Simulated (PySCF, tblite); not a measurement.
# C6H10GeSSi: geometry, infrared bands and NMR shifts

What infrared bands and NMR shifts should C6H10GeSSi (`CC(=S)[C]1=C[SiH2]C=[CH][GeH2]1`) show?

Computed with tblite 0.8.0 and PySCF 2.14.0, with density-fitted response routines of our own, on a single molecule in the gas phase. Atoms are numbered from 0 throughout.

### Step 1. The starting structure

19 atoms, charge 0, multiplicity 1; geometry from: force field or distance geometry start.

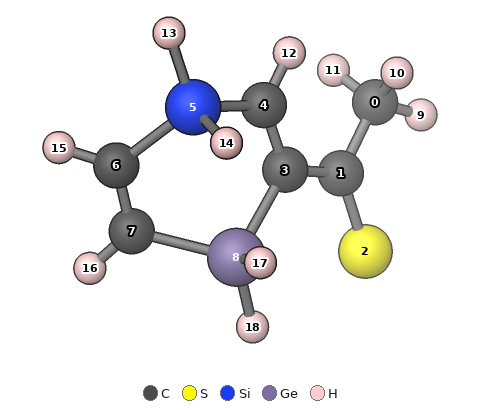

As it starts; carbon dark grey, sulfur yellow, silicon blue, germanium purple, hydrogen pink, atoms numbered.

### Step 2. Relaxing the molecule with GFN2-xTB

The job: settings as JSON, then the geometry in Å.

```
{"job": {"kind": "relax", "xc": "GFN2-xTB", "basis": "xTB"}, "charge": 0, "multiplicity": 1}
C     -2.933900    -0.758400     0.008500
C     -1.928100     0.028900    -0.770700
S     -2.330000     0.658200    -2.204200
C     -0.594900     0.197600    -0.205600
C     -0.239100    -0.322300     0.983900
Si     1.469100    -0.049300     1.592800
C      2.597500    -0.476800     0.193200
C      2.356500     0.031300    -1.005200
Ge     0.797200     1.179800    -1.118200
H     -3.929600    -0.691800    -0.493900
H     -2.977000    -0.311900     1.029800
H     -2.643700    -1.809700     0.005100
H     -0.981100    -0.893400     1.561700
H      1.764500    -0.794800     2.813800
H      1.612200     1.388000     1.919300
H      3.450400    -1.128700     0.322500
H      2.966500    -0.178400    -1.875500
H      1.107400     2.396400    -0.212800
H      0.426300     1.544700    -2.552100
```

On the command line:

```bash
$ OMP_NUM_THREADS=1 python probes_run.py task.json out
```

This one command runs all jobs of the session in turn.

The log of the run:

```text
step      E/eV     max force
  0    -673.03622    1.507
  1    -673.14448    0.616
  2    -673.17836    0.448
  3    -673.20196    0.343
  4    -673.21632    0.364
  5    -673.23362    0.322
  6    -673.24569    0.241
  7    -673.25537    0.224
  8    -673.26437    0.250
  9    -673.27303    0.268
 10    -673.27987    0.222
 11    -673.28477    0.158
 12    -673.28821    0.147
 13    -673.29095    0.143
 14    -673.29355    0.138
 15    -673.29629    0.136
 16    -673.29942    0.135
 17    -673.30269    0.132
 18    -673.30571    0.135
 19    -673.30859    0.134
 20    -673.31156    0.115
 21    -673.31420    0.141
 22    -673.31632    0.137
 23    -673.31831    0.099
 24    -673.32054    0.112
 25    -673.32307    0.109
 26    -673.32540    0.107
 27    -673.32719    0.106
 28    -673.32886    0.107
 29    -673.33132    0.137
 30    -673.33495    0.148
 31    -673.33919    0.166
 32    -673.34320    0.119
 33    -673.34685    0.149
 34    -673.35066    0.154
 35    -673.35569    0.163
 36    -673.36155    0.192
 37    -673.36722    0.181
 38    -673.37255    0.196
 39    -673.37814    0.224
 40    -673.37285    0.354
 41    -673.38762    0.247
 42    -673.39166    0.205
 43    -673.39864    0.124
 44    -673.40011    0.103
 45    -673.40402    0.106
 46    -673.40580    0.113
 47    -673.40871    0.117
 48    -673.41114    0.123
 49    -673.41298    0.084
 50    -673.41403    0.067
 51    -673.41496    0.090
 52    -673.41615    0.101
 53    -673.41759    0.077
 54    -673.41848    0.060
 55    -673.41926    0.060
 56    -673.41999    0.060
 57    -673.42084    0.075
 58    -673.42174    0.089
 59    -673.42267    0.088
 60    -673.42360    0.072
 61    -673.42453    0.072
 62    -673.42525    0.063
 63    -673.42579    0.060
 64    -673.42633    0.051
 65    -673.42691    0.060
 66    -673.42748    0.058
 67    -673.42799    0.045
 68    -673.42845    0.051
 69    -673.42886    0.052
 70    -673.42921    0.055
 71    -673.42949    0.039
 72    -673.42968    0.029
 73    -673.42986    0.031
 74    -673.43008    0.039
 75    -673.43031    0.037
 76    -673.43052    0.036
 77    -673.43068    0.026
 78    -673.43079    0.028
 79    -673.43094    0.029
 80    -673.43115    0.029
 81    -673.43139    0.034
 82    -673.43157    0.036
 83    -673.43171    0.036
 84    -673.43183    0.031
 85    -673.43198    0.036
 86    -673.43217    0.045
 87    -673.43235    0.036
 88    -673.43250    0.028
 89    -673.43263    0.023
 90    -673.43278    0.038
 91    -673.43294    0.044
 92    -673.43307    0.031
 93    -673.43317    0.021
 94    -673.43327    0.026
 95    -673.43342    0.036
 96    -673.43360    0.044
 97    -673.43373    0.030
 98    -673.43381    0.024
 99    -673.43388    0.022
100    -673.43397    0.026
101    -673.43407    0.025
102    -673.43419    0.025
103    -673.43431    0.026
104    -673.43445    0.028
105    -673.43458    0.029
106    -673.43471    0.022
107    -673.43485    0.025
108    -673.43505    0.031
109    -673.43533    0.050
110    -673.43567    0.050
111    -673.43593    0.028
112    -673.43606    0.022
113    -673.43614    0.039
114    -673.43625    0.027
115    -673.43643    0.034
116    -673.43658    0.035
117    -673.43673    0.033
118    -673.43692    0.032
119    -673.43711    0.032
120    -673.43724    0.028
121    -673.43734    0.025
122    -673.43743    0.022
123    -673.43752    0.025
124    -673.43759    0.026
125    -673.43766    0.024
126    -673.43775    0.027
127    -673.43789    0.032
128    -673.43809    0.033
129    -673.43829    0.031
130    -673.43839    0.016
131    -673.43846    0.012
132    -673.43850    0.011
133    -673.43853    0.012
134    -673.43856    0.012
135    -673.43860    0.013
136    -673.43863    0.012
137    -673.43868    0.014
138    -673.43872    0.014
139    -673.43877    0.014
140    -673.43881    0.012
141    -673.43884    0.010
142    -673.43885    0.010
```

Relaxation path: (not every step is listed)

```
step  energy from step 0 (eV)  largest force (eV/Å)
   0                   0.0000                1.5071
   1                  -0.1083                0.6157
   2                  -0.1421                0.4476
   3                  -0.1657                0.3431
   4                  -0.1801                0.3640
   5                  -0.1974                0.3219
   6                  -0.2095                0.2409
   7                  -0.2192                0.2235
   8                  -0.2282                0.2496
  20                  -0.2753                0.1151
  32                  -0.3070                0.1190
  44                  -0.3639                0.1033
  56                  -0.3838                0.0598
  68                  -0.3922                0.0515
  80                  -0.3949                0.0290
  92                  -0.3969                0.0309
 104                  -0.3982                0.0280
 116                  -0.4004                0.0348
 128                  -0.4019                0.0330
 137                  -0.4025                0.0136
 138                  -0.4025                0.0144
 139                  -0.4026                0.0145
 140                  -0.4026                0.0116
 141                  -0.4026                0.0100
 142                  -0.4026                0.0095
```

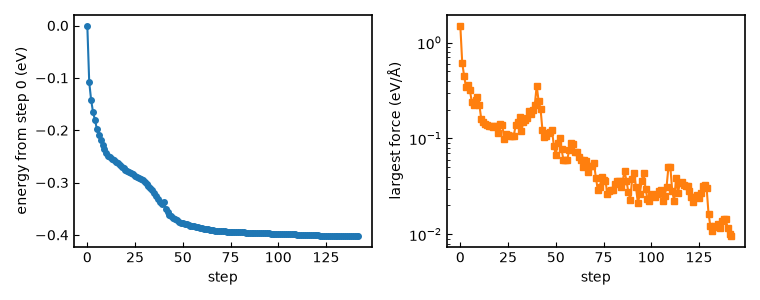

Energy and largest force along the relaxation.

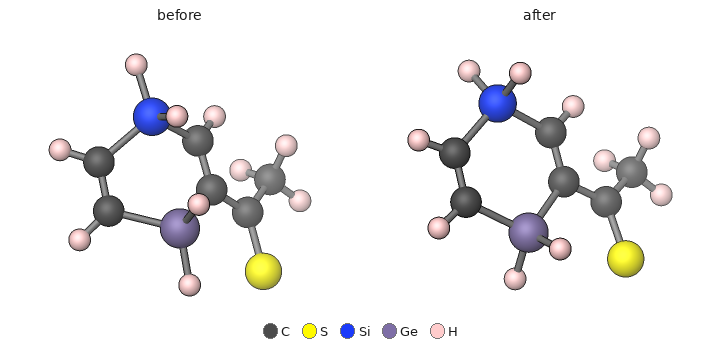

Before and after, at one scale.

Distances of close pairs at the start and the end, largest changes first:

```
   bond  before (Å)  after (Å)  change (Å)
 C4–Si5       1.834      1.884      +0.050
Ge8–H17       1.548      1.501      -0.047
 C3–Ge8       1.933      1.976      +0.043
  C0–H9       1.117      1.087      -0.030
 Si5–C6       1.848      1.878      +0.030
 C0–H10       1.115      1.091      -0.025
Ge8–H18       1.525      1.502      -0.023
  C1–S2       1.616      1.639      +0.022
```

The next job starts from the end point, and lists it.

### Step 3. Vibrational analysis with GFN2-xTB

The job: settings as JSON, then the geometry in Å.

```
{"job": {"kind": "ir", "xc": "GFN2-xTB", "basis": "xTB"}, "charge": 0, "multiplicity": 1}
C     -3.053355    -0.559103     0.077630
C     -1.962871     0.169160    -0.631498
S     -2.294221     1.080476    -1.952393
C     -0.592936     0.109245    -0.186391
C     -0.228504    -0.362157     1.018579
Si     1.533264    -0.410629     1.685186
C      2.792879    -0.084937     0.331256
C      2.495169     0.403269    -0.869429
Ge     0.696891     0.862147    -1.480214
H     -3.994853    -0.423093    -0.448113
H     -3.162275    -0.183949     1.095939
H     -2.822225    -1.623153     0.134934
H     -1.000686    -0.720268     1.693814
H      1.739909    -1.754143     2.247614
H      1.642321     0.616382     2.733364
H      3.829280    -0.312057     0.566437
H      3.292890     0.560263    -1.589359
H      0.574697     2.354920    -1.580359
H      0.504824     0.286879    -2.854460
```

The log of the run:

```text
mode    cm-1     km/mol
  1      21.0      1.28
  2      62.6      1.04
  3     111.2      1.05
  4     128.8      2.99
  5     144.5      8.05
  6     186.2      1.64
  7     228.7      0.62
  8     258.9      0.64
  9     290.8      2.33
 10     309.2      3.60
 11     391.3     29.68
 12     395.3     24.27
 13     463.8     18.24
 14     481.0     16.05
 15     500.3     25.62
 16     511.9     17.47
 17     572.9     24.42
 18     577.0     11.77
 19     628.9     58.02
 20     654.9     15.32
 21     694.9    392.97
 22     716.1     71.47
 23     725.0     42.97
 24     756.9    320.15
 25     786.6     57.12
 26     812.5    125.26
 27     825.9    101.58
 28     847.2    103.83
 29     965.3      0.04
 30     980.5      6.81
 31     996.8      7.72
 32    1157.3     18.51
 33    1214.1     26.68
 34    1234.9     94.65
 35    1268.4     53.49
 36    1310.5      4.72
 37    1377.6     23.08
 38    1460.0      6.77
 39    1464.2      2.69
 40    1565.2      4.89
 41    1625.9      3.28
 42    1961.9    222.11
 43    2018.1    370.01
 44    2185.1    370.34
 45    2192.9    299.46
 46    2973.6     36.59
 47    2987.7     11.01
 48    2989.6     21.01
 49    2991.3    137.39
 50    3001.8      7.66
 51    3050.3      9.12
```

The strongest bands and the atoms that carry them (share of the mass-weighted mode):

```
cm⁻¹  km/mol                                atoms
 695   393.0         H18 41 %, H13 14 %, H14 12 %
 757   320.1                   H14 46 %, H13 46 %
 812   125.3  Si5 14 %, C3 14 %, C0 13 %, S2 13 %
1962   222.1                   H18 53 %, H17 46 %
2018   370.0                   H17 53 %, H18 46 %
2185   370.3                             H14 89 %
2193   299.5                             H13 90 %
2991   137.4                   H15 45 %, H16 40 %
```

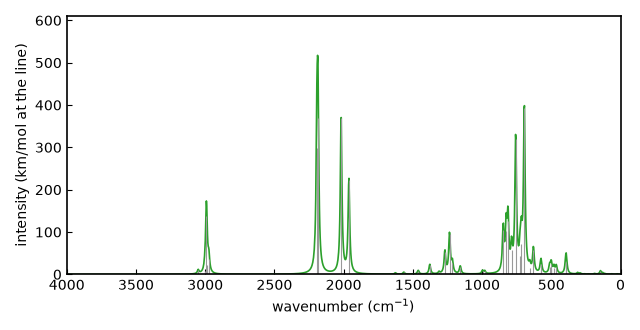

The infrared spectrum from these modes, unscaled. Lines are broadened to a width of 14 cm⁻¹ (Lorentzian).

### Step 4. Shielding tensors: PBE0/pcSseg-1

Same as in step 3 but for these lines:

```diff
@@ -1,2 +1,2 @@
-{"job": {"kind": "ir", "xc": "GFN2-xTB", "basis": "xTB"}, "charge": 0, "multiplicity": 1}
+{"job": {"kind": "nmr", "xc": "PBE0", "basis": "pcSseg-1"}, "charge": 0, "multiplicity": 1}
 C     -3.053355    -0.559103     0.077630
```

With the program's defaults for keys left out, this is: GIAO PBE0/pcSseg-1 NMR shielding, non-relativistic, gas phase.

The log of the run:

```text
coarse grid: 75944 points
cycle   1  E = -2998.1115702886  dE =  4.460e-01  |g| = 9.330e-01  |ddm| = 4.461e+00
cycle   2  E = -2998.0660660311  dE =  4.550e-02  |g| = 9.912e-01  |ddm| = 1.294e+00
cycle   3  E = -2998.1906721406  dE = -1.246e-01  |g| = 2.012e-01  |ddm| = 9.647e-01
cycle   4  E = -2998.1989186419  dE = -8.247e-03  |g| = 1.058e-01  |ddm| = 3.733e-01
cycle   5  E = -2998.2018877326  dE = -2.969e-03  |g| = 1.366e-02  |ddm| = 1.518e-01
cycle   6  E = -2998.2019421563  dE = -5.442e-05  |g| = 4.401e-03  |ddm| = 2.402e-02
cycle   7  E = -2998.2019464142  dE = -4.258e-06  |g| = 2.026e-03  |ddm| = 6.713e-03
final grid: 157680 points
cycle   8  E = -2998.2019323276  dE =  2.540e-06  |g| = 3.702e-03  |ddm| = 5.789e-03
cycle   9  E = -2998.2019220090  dE =  1.032e-05  |g| = 7.163e-03  |ddm| = 1.039e-02
cycle  10  E = -2998.2019359678  dE = -1.396e-05  |g| = 3.059e-04  |ddm| = 7.241e-03
cycle  11  E = -2998.2019359903  dE = -2.251e-08  |g| = 4.949e-05  |ddm| = 4.338e-04
cycle  12  E = -2998.2019359909  dE = -5.489e-10  |g| = 1.414e-05  |ddm| = 5.976e-05
converged SCF energy = -2998.2019359909

GIAO shielding tensors (ppm)
atom      isotropic    diamagn.    paramagn.     s11        s22        s33       span
  0 C      151.938     247.851     -95.912    129.769    142.520    183.527     53.758
  1 C      -71.910     258.665    -330.576   -230.667   -123.723    138.658    369.325
  2 S     -588.003    1057.982   -1645.986  -1935.928   -347.903    519.821   2455.749
  3 C       14.726     261.423    -246.697    -80.641     -5.289    130.108    210.749
  4 C       32.847     260.794    -227.947    -59.626     -8.421    166.588    226.214
  5 Si     419.960     881.894    -461.934    399.880    417.102    442.899     43.018
  6 C       42.130     260.738    -218.608    -71.944     24.289    174.046    245.991
  7 C       23.101     258.344    -235.243    -93.871     -4.325    167.498    261.370
  8 Ge    1563.417    2753.416   -1189.999   1521.487   1568.488   1600.276     78.788
  9 H       28.289      28.008       0.281     23.903     28.839     32.124      8.221
 10 H       28.473      29.057      -0.584     24.300     28.509     32.610      8.310
 11 H       28.882      29.420      -0.537     25.047     28.457     33.143      8.096
 12 H       23.990      34.255     -10.265     22.096     23.327     26.548      4.453
 13 H       26.869      29.071      -2.203     23.522     25.164     31.920      8.398
 14 H       26.883      28.863      -1.980     24.132     24.598     31.919      7.787
 15 H       24.563      27.604      -3.041     23.189     23.941     26.559      3.371
 16 H       24.156      29.384      -5.228     22.523     22.741     27.202      4.679
 17 H       26.950      29.212      -2.262     20.108     22.801     37.941     17.833
 18 H       27.107      29.460      -2.354     20.012     23.499     37.808     17.796
```

Wall time 88 s (1 thread of Arm Neoverse V2, shared host); peak memory 1.2 GiB.

Shifts follow as δ = σ(reference) − σ, with reference shieldings (ppm) from runs at the same level and on the same kind of geometry: ¹H TMS 31.72, ¹³C TMS 186.9, ²⁹Si TMS 349.2, ³³S CS2 504, ⁷³Ge GeMe4 1331. The references are single molecules in the gas phase. Atoms listed in one row are averaged.

```
       atoms                                                  environment  σ (ppm)  δ (ppm)
          C1                                          thiocarbonyl carbon    -71.9    258.8
          C3                              fully substituted alkene carbon     14.7    172.2
          C7                                                    alkene CH     23.1    163.8
          C4                                                    alkene CH     32.8    154.1
          C6                                                    alkene CH     42.1    144.8
          C0                                                methyl carbon    151.9     35.0
         H12                                     hydrogen on an alkene CH    23.99     7.73
         H16                                     hydrogen on an alkene CH    24.16     7.56
         H15                                     hydrogen on an alkene CH    24.56     7.15
    H13, H14    hydrogen on a silicon bonded to 2 C, in a 6-membered ring    26.88     4.84
    H17, H18  hydrogen on a germanium bonded to 2 C, in a 6-membered ring    27.03     4.69
H9, H10, H11                                  hydrogen on a methyl carbon    28.55     3.17
          S2                                                thione sulfur     -588     1092
         Si5             silicon bonded to 2 C, 2 H, in a 6-membered ring    420.0    -70.8
         Ge8           germanium bonded to 2 C, 2 H, in a 6-membered ring     1563     -232
```

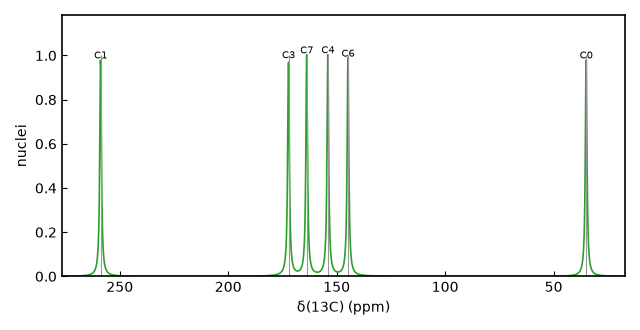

¹³C lines at the computed shifts, without couplings. Lines are broadened to a width of 0.90 ppm (Lorentzian).

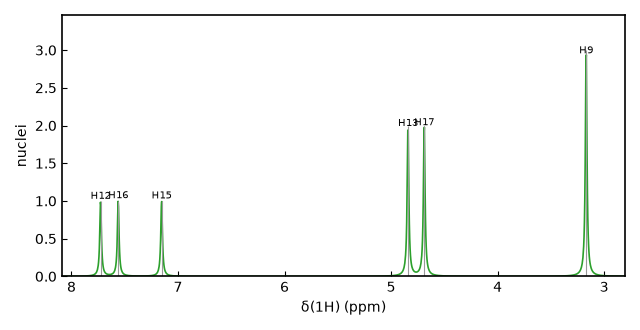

¹H lines at the computed shifts, without couplings. Lines are broadened to a width of 0.02 ppm (Lorentzian).

Charges from the same density, by scheme (e):

```
atoms  Mulliken    IAO  Hirshfeld  ESP fit
   C0     -0.14  -0.44      -0.12    -0.41
   C1     -0.30  -0.02       0.05     0.19
   S2     -0.05  -0.06      -0.07    -0.20
   C3     -0.38  -0.22      -0.09    -0.06
   C4     -0.36  -0.38      -0.11    -0.26
  Si5      0.75   0.75       0.33     0.45
   C6     -0.39  -0.42      -0.14    -0.27
   C7     -0.40  -0.36      -0.12    -0.31
  Ge8      0.63   0.60       0.29     0.37
```

Mulliken charges:

C0 -0.14; C1 -0.30; S2 -0.05; C3 -0.38; C4 -0.36; Si5 0.75; C6 -0.39; C7 -0.40; Ge8 0.63; H9 0.14; H10 0.15; H11 0.14; H12 0.12; H13 -0.09; H14 -0.07; H15 0.13; H16 0.11; H17 0.02; H18 0.01

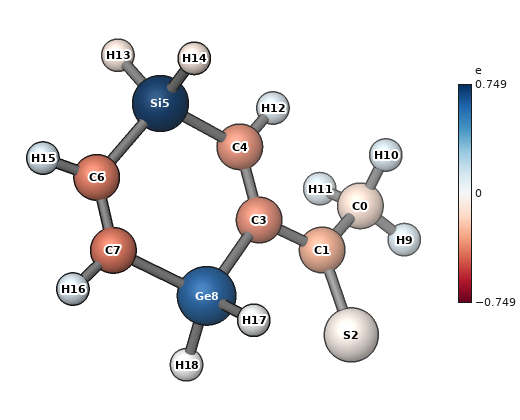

Mulliken charges, as colours on the atoms.

Mayer bond orders: C0–C1 1.06, C1–S2 1.81, C1–C3 1.02, C3–C4 1.83, C4–Si5 0.88, Si5–C6 0.92, C6–C7 1.91, C7–Ge8 0.86, Ge8–C3 0.76.

Ring of atoms C3, C4, Si5, C6, C7, Ge8: NICS(0) 0.5, NICS(1) -0.7, NICS(1)zz 5.2 ppm (means of both faces).

Orbitals, density, ELF and potential are computed afterwards from the orbital file.

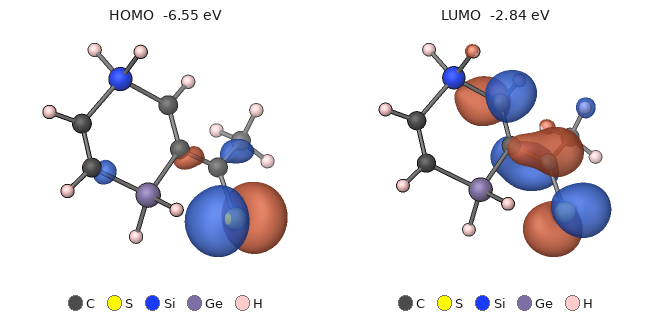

Frontier orbitals at PBE0/pcSseg-1; each surface holds 70 % of the orbital's density, blue and red mark the sign.

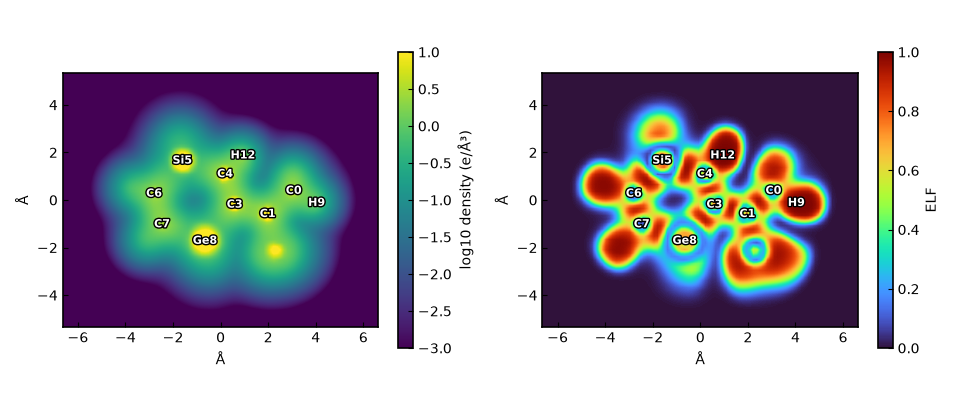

Density (left) and ELF (right) in a plane through or near 10 of the atoms.

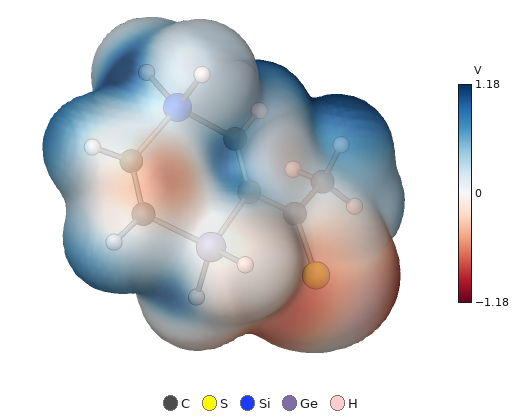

Electrostatic potential on the surface of density 0.002 e/bohr³; red is low, blue high. It runs from -0.89 V near S2 to 1.18 V near H12.

### Step 5. Outcome

```
                                                              quantity                                        value
                             strongest single infrared mode (GFN2-xTB)                         695 cm⁻¹, 393 km/mol
                                          zero-point energy (GFN2-xTB)                                80.1 kcal/mol
                                ¹³C shifts against TMS (PBE0/pcSseg-1)  258.8, 172.2, 163.8, 154.1, 144.8, 35.0 ppm
¹H shifts against TMS (PBE0/pcSseg-1, means over atoms taken as alike)       7.73, 7.56, 7.15, 4.84, 4.69, 3.17 ppm
                                ³³S shifts against CS2 (PBE0/pcSseg-1)                                     1092 ppm
                               ²⁹Si shifts against TMS (PBE0/pcSseg-1)                                    -70.8 ppm
                             ⁷³Ge shifts against GeMe4 (PBE0/pcSseg-1)                                     -232 ppm
                                 surface potential, least and greatest                           -0.89 V and 1.18 V
```

What this shows: Relaxing lowered the energy by 0.403 eV in 142 steps; the close pair that moved most is C4–Si5, from 1.834 to 1.884 Å. All 51 modes are real, so the xTB geometry is a minimum. The strongest single mode, at 695 cm⁻¹, has its largest shares on H18, H13 and H14 (the list is cut at 3 atoms). GFN2-xTB is a fitted tight-binding method: band positions and strengths are rough. Its intensities can rank the bands wrongly. C1 (thiocarbonyl carbon) lies farthest downfield among carbon, at 258.8 ppm; the small n→π* gap of C=S deshields it strongly. At PBE0/pcSseg-1: The widest tensor belongs to S2: span 2456 ppm, with a paramagnetic part of -1646 ppm. At PBE0/pcSseg-1, counted by nearest atom on the grid, the HOMO lies on S2 77 %, the LUMO on S2 32 %; C1 26 %. Spin-orbit coupling is left out, which matters for shieldings and couplings at and beside the heavy atoms.
